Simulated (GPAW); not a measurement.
## TaSi2N4 monolayer: dipole along the normal against field, fitted and tested on a withheld row

System: TaSi2N4 monolayer, 4 N, 2 Si and 1 Ta in the cell. Cell as run: a = 2.940, b = 2.940, c = 23.101 Å, angles 90.0, 90.0, 120.0°, 7 atoms. From the study “TaSi2N4 monolayer in an electric field”.

Method: GPAW, PAW setups; layer in a repeated cell with vacuum, relaxation of atoms and in-plane cell; induced dipole against applied field (GPAW 26.7.0). Settings shared by all rows: cutoff 500 eV. One magnetic start was tried; another order may lie lower. The layer's cell and atoms come from the relaxation; spin-orbit coupling and temperature are left out.

Computed values, one withheld:

| field (V/Å) | dipole along the normal (e·Å) |
| --- | --- |
| -0.2 | -0.0663 |
| -0.1 | ? |
| -0.05 | -0.0166 |
| 0 | -0.0005 |
| 0.05 | 0.0166 |
| 0.1 | 0.0331 |
| 0.2 | 0.0663 |
| 0.3 | 0.0994 |

**Question.** Choose a law, fit it, and give the withheld dipole along the normal (field = -0.1 V/Å).

**Law.** In a weak field the induced dipole is proportional to the field, so the points should lie on a straight line whose intercept is the permanent dipole. In symbols, p = c0 + c1 F, with dipole along the normal in e·Å.

**Fit.** Least squares on 7 rows: the means are 0.0571429 for F and 0.0188571 for the value; the sums about the means are Sxx = 0.162143 and Sxy = 0.0537671. So c1 = Sxy/Sxx = 0.331604 and c0 = 0.0188571 − c1 × 0.0571429 = -9.1630e-5.

| field (V/Å) | computed | fit | computed − fit |
| --- | --- | --- | --- |
| -0.2 | -0.0663 | -0.06641 | 0.00011 |
| -0.05 | -0.0166 | -0.01667 | 0.00007 |
| 0 | -0.0005 | -0.00009 | -0.00041 |
| 0.05 | 0.0166 | 0.01649 | 0.00011 |
| 0.1 | 0.0331 | 0.03307 | 0.00003 |
| 0.2 | 0.0663 | 0.06623 | 0.00007 |
| 0.3 | 0.0994 | 0.09939 | 0.00001 |

The slope, 0.332 e Å²/V, is the response of the cell; times 14.40 eV Å it is a polarisability volume α of 4.77 Å³. Over the cell's area of 7.483 Å², 4πα/A = 8.02 Å, which in a slab model is d (1 − 1/ε).

**Prediction.** At field = -0.1 V/Å the law predicts -0.03325 e·Å. The computed value is -0.0331 e·Å, 0.00015 above the prediction (0.5 % of it). The row lies between fitted rows, so this is an interpolation. The miss is about equal to the rms residual of the fit, 0.00017.

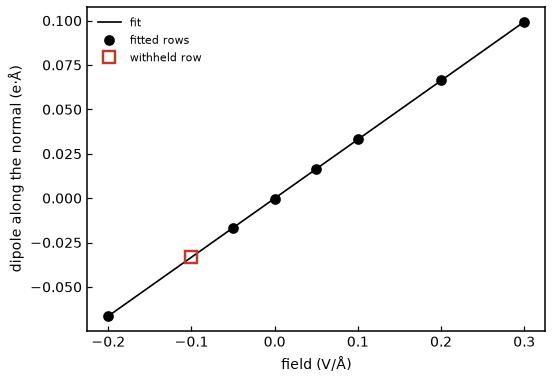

The rows, the fitted law and the withheld row.

Wall times in the study that this comes from, which may hold more runs than are used here (GPAW, whole script, PBE, spin-polarised, TaSi2N4, 7 atoms, k-mesh 12×12, cutoff 500 eV): 8 runs, 3 to 11 min each, on 1 thread of Arm Neoverse V1, shared host.

[Hosts, paths, dates, database ids (printed as entryN), source tags and the programs' standing remarks are cut or masked in the printed files.]
